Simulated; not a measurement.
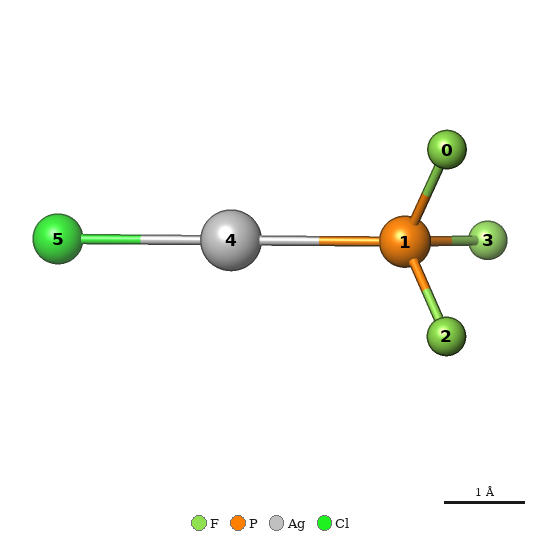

The picture shows the input geometry. Atoms are numbered from 0, in the order of the input.

The calculation was set up as follows.

```yaml
crystal:
  periodic: [false, false, false]
  atoms:
    - {symbol: F, position_ang: [0.705229, -0.812946, 1.717547]}
    - {symbol: P, position_ang: [0.442648, -0.598169, 0.209269]}
    - {symbol: F, position_ang: [-0.025461, -2.018959, -0.180899]}
    - {symbol: F, position_ang: [1.894549, -0.645344, -0.319638]}
    - {symbol: Ag, position_ang: [-0.860302, 1.161684, -0.406706]}
    - {symbol: Cl, position_ang: [-2.156664, 2.913745, -1.019582]}
basis:
  gaussian: {orbitals: def2-SVP}
hamiltonian: {xc: {name: PBE}, dispersion: d3bjatm}
md: {timestep: 1 fs, n_steps: 50, ensemble: nve, temperature: 700, initial_velocities: maxwell_boltzmann, seed: 788}
```

It was started with:

```sh
dft run in.yaml --threads 4 --pin off --events-out ev --progress --plain --max-ram 10444MiB
```

Output (its end):

```
mean field -33934.95884936 eV, -1247.0867357728 hartree, gradient 3.1e-5 eV, S^2 0.000000; 1 other end points of the search recorded, 0 dependent functions left out
the calculation of the forces begins
reference -33934.95889912 eV, -1247.0867376013 hartree; 39, 39 occupied and 70, 70 virtual orbitals, 1128 factors
md step    50: t =    50.00 fs  T =   640.9 K  F+E_penalty+E_count = -33935.11534584 eV  E_kin = 0.331381 eV  conserved = -33934.78396509 eV  (28 SCF iters)
Total energy: -33935.11539559 eV, -1247.0924887407 hartree
Atom 0 at     0.635202    -0.740542     1.750066 Å, force    -0.030864    -0.032096    -1.382638 eV/Å
Atom 1 at     0.462628    -0.545780     0.122132 Å, force     1.306361     1.099442     2.300469 eV/Å
Atom 2 at    -0.157267    -1.906100    -0.262398 Å, force    -0.544152    -1.905833    -0.465340 eV/Å
Atom 3 at     1.989126    -0.761082    -0.316657 Å, force    -0.315071    -0.012540     0.002980 eV/Å
Atom 4 at    -0.829436     1.161996    -0.360610 Å, force    -0.364008     0.821228    -0.533809 eV/Å
Atom 5 at    -2.210559     2.829762    -1.059057 Å, force    -0.052266     0.029799     0.078338 eV/Å
Dipole moment:     0.562547    -0.726458     0.177841 e Å
```

The run converged.

A run of the calculation behind this (6 atoms in its input) needed 2.9 min of wall time on 4 threads of AMD EPYC. The host was shared, and the program was a development build.
